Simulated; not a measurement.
# Calculations on CH$_{5}$ClFNOSi

Part 1: Relaxation

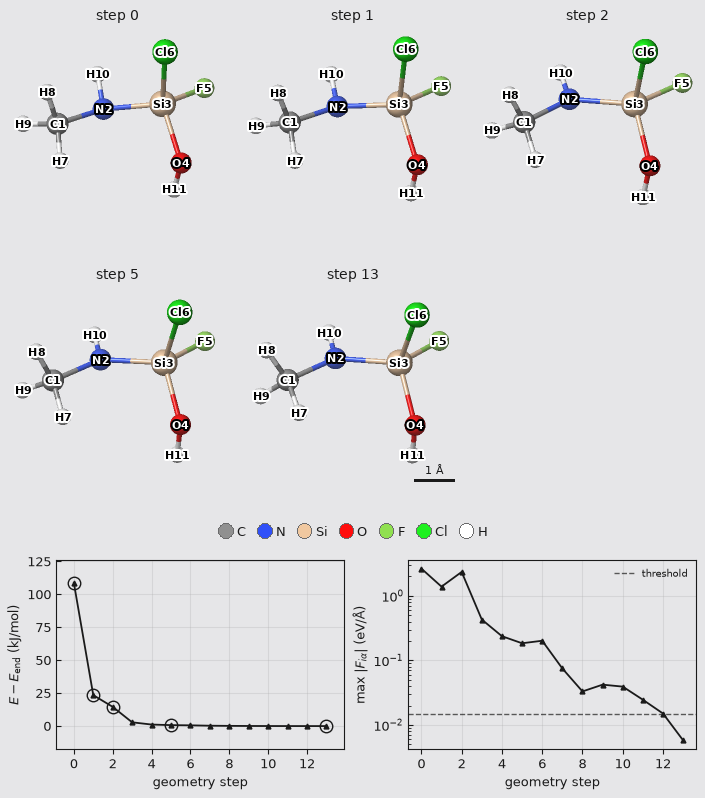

Frames of a relaxation of CH$_{5}$ClFNOSi, marked on the history of the run. A ball-and-stick model, seen face on.

The run was meant to prepare an end point of a later path (torsion) calculation, from a guessed geometry; whether the relaxed structure still is that end point isn't judged here.

These are results of RKS revPBE/6-31G, not measurements.

Input
```yaml
crystal:
  periodic: [false, false, false]
  atoms:
    - { symbol: C, position_ang: [-1.4548, -0.3088, -0.1344] }
    - { symbol: "N", position_ang: [-0.3051, 0.4705, -0.498] }
    - { symbol: Si, position_ang: [1.1494, 0.3305, 0.2763] }
    - { symbol: O, position_ang: [1.741, -1.2081, 0.0348] }
    - { symbol: F, position_ang: [2.2072, 1.3246, -0.4224] }
    - { symbol: Cl, position_ang: [1.0293, 0.6702, 2.2836] }
    - { symbol: H, position_ang: [-1.3154, -1.3442, -0.1946] }
    - { symbol: H, position_ang: [-1.8204, 0.0091, 0.8512] }
    - { symbol: H, position_ang: [-2.2979, -0.0031, -0.8125] }
    - { symbol: H, position_ang: [-0.5188, 1.4671, -0.4875] }
    - { symbol: H, position_ang: [1.651, -1.4648, -0.8758] }
basis:
  gaussian: { orbitals: "6-31G" }
hamiltonian:
  xc: revpbe
relax:
  f_tol: 0.015
  max_steps: 40
```

Launched with:
```bash
dft run input.yaml --threads 1 --pin off --max-ram 2048MiB --backend cpu --events-out ev --progress --plain --runs-dir out
```

Question: What happens along the run?

Answer: After 13 geometry steps the energy has fallen by 108.7 kJ/mol. The largest force component goes from 2.6 to 0.0058 eV/Å. The atom that moves furthest after the best rigid fit is Cl6 (0.49 Å). By element the largest moves are Cl 0.49 Å, H 0.42 Å, N 0.27 Å, F 0.18 Å, C 0.14 Å, O 0.09 Å. Some distances before and after: Si3–Cl6 2.039 → 2.177 Å, Si3–F5 1.611 → 1.707 Å, N2–Si3 1.654 → 1.748 Å, Si3–O4 1.666 → 1.722 Å. Bond angles that change, for instance: Si3–N2–H10 105.2° → 117.7°, Si3–O4–H11 110.8° → 119.1°, O4–Si3–F5 105.9° → 113.2°. From step 0 to 1: Cl6 moves most (0.19 Å), energy −85.2 kJ/mol. From step 1 to 2: N2 moves most (0.20 Å), energy −8.89 kJ/mol. From step 2 to 5: F5 moves most (0.21 Å), energy −13.9 kJ/mol. From step 5 to 13: H8 moves most (0.18 Å), energy −0.71 kJ/mol.

```
step  E − E(0), kJ/mol  largest force component, eV/Å
   0              0.00                         2.6498
   1            -85.24                         1.3921
   2            -94.13                         2.3526
   3           -105.87                         0.4307
   4           -107.56                         0.2378
   5           -108.01                         0.1848
   6           -108.16                         0.2022
   7           -108.45                         0.0752
   8           -108.57                         0.0332
   9           -108.65                         0.0422
  10           -108.69                         0.0394
  11           -108.71                         0.0246
  12           -108.72                         0.0151
  13           -108.72                         0.0058
```

Part 2: Relaxation

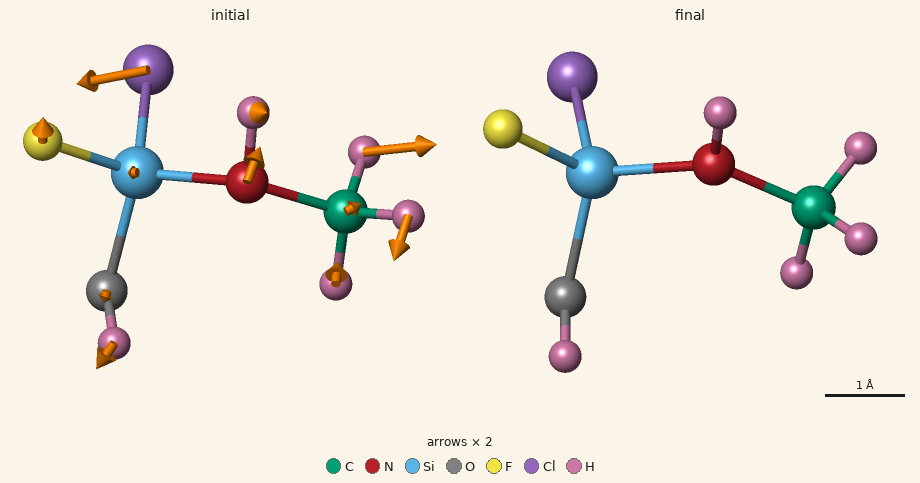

The structure of CH5ClFNOSi before (left) and after (right) a relaxation, at one scale. The orange arrows give the displacements, magnified 2 times.

The picture is a ball-and-stick view, seen face on.

The run was meant to prepare an end point of a later path (torsion) calculation, from a guessed geometry; whether the relaxed structure still is that end point isn't judged here.

Method: RKS revPBE/6-31G. (no spin polarisation; force threshold 0.015 eV/Å; at most 40 steps)

> Summarise the run.

After 10 geometry steps the energy has fallen by 109.1 kJ/mol. The largest force component goes from 2.9 to 0.0077 eV/Å. The atom that moves furthest after the best rigid fit is the Cl atom (0.54 Å). By element the largest moves are Cl 0.54 Å, H 0.51 Å, N 0.26 Å, F 0.19 Å, C 0.12 Å, O 0.08 Å. Among the contacts that change: Cl–Si 2.039 → 2.177 Å, F–Si 1.611 → 1.707 Å, N–Si 1.654 → 1.748 Å, C–H 1.046 → 1.104 Å. Bond angles that change, for instance: Si–N–H 105.2° → 117.7°, Si–O–H 110.8° → 119.2°, O–Si–F 105.9° → 113.2°.

Part 3: Path

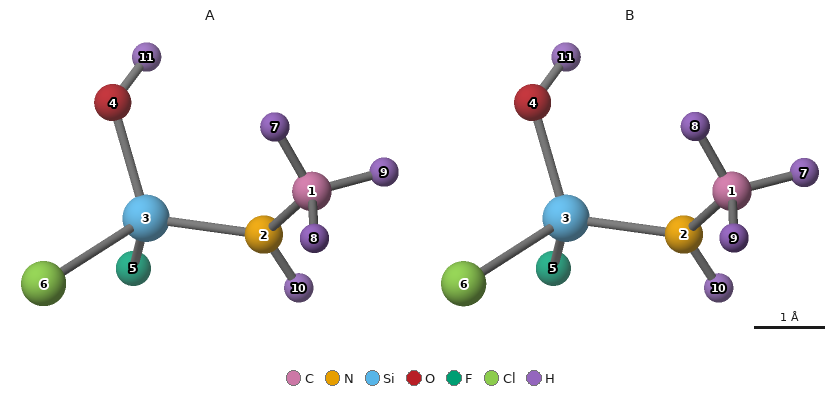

The two relaxed end points of a path for CH₅ClFNOSi. The picture is a ball-and-stick view, seen from a free direction.

Level of theory: RKS revPBE/6-31G.

Settings: 5 movable images; climbing image; force threshold 0.03 eV/Å; iteration limit 60.

Start:
```xyz
11

C    -1.5820   -0.2419   -0.1333
N    -0.4074    0.6375   -0.3219
Si    1.1938    0.3221    0.3031
O     1.7239   -1.2889    0.0058
F     2.1900    1.5034   -0.4229
Cl    1.4579    0.5053    2.4560
H    -1.2408   -1.2733    0.0502
H    -2.2135    0.0714    0.7194
H    -2.1979   -0.2476   -1.0491
H    -0.6058    1.5765   -0.6669
H     1.7473   -1.6215   -0.9198
```

End:
```xyz
11

C    -1.5745   -0.2583   -0.1889
N    -0.3855    0.5895   -0.4253
Si    1.1774    0.3591    0.3222
O     1.7114   -1.2766    0.2692
F     2.2199    1.4348   -0.4971
Cl    1.3266    0.8239    2.4434
H    -2.1443   -0.3755   -1.1268
H    -1.2505   -1.2600    0.1366
H    -2.2451    0.1583    0.5862
H    -0.5587    1.4765   -0.8979
H     1.7889   -1.7286   -0.6010
```

What barrier does the band find between them, and by what path?

The two ends have the same energy, and the highest point, image 3, lies 2.95 kJ/mol above the start. The motion is a rotation about the C1–N2 bond by about 120°. No bond forms or breaks between the ends. Bond angles that change up to the highest image, for instance: N2–Si3–O4 112.9° → 115.7°, N2–C1–H7 109.4° → 111.9°. The band converged in 9 iterations. The largest component of the band force went from 9.6 to 0.03 eV/Å. The climbing image converged on the top of the path. Its vibrational analysis gives one imaginary mode (117i cm⁻¹), as a transition state must have.

Energies of the converged images:

```tsv
image	path (Å)	E (kJ/mol)
0	0.00	0.00
1	0.49	0.79
2	0.99	2.36
3	1.48	2.95
4	2.23	1.98
5	2.98	1.00
6	3.74	0.00
```

The geometry at the top of the path:

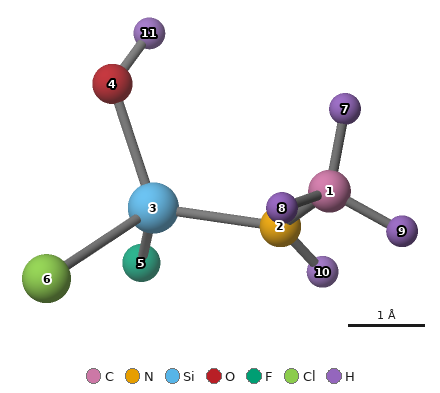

Wall-clock times: revPBE/6-31G relaxation (2 runs, 11 atoms), 52 to 63 s each; revPBE/6-31G vibrational analysis, 2.6 min; revPBE/6-31G path search (11 atoms), 2.7 min. They ran on one thread of Arm Neoverse V2. The times give a sense of scale, and aren't a controlled comparison. The hosts were shared, and the program was a development build.
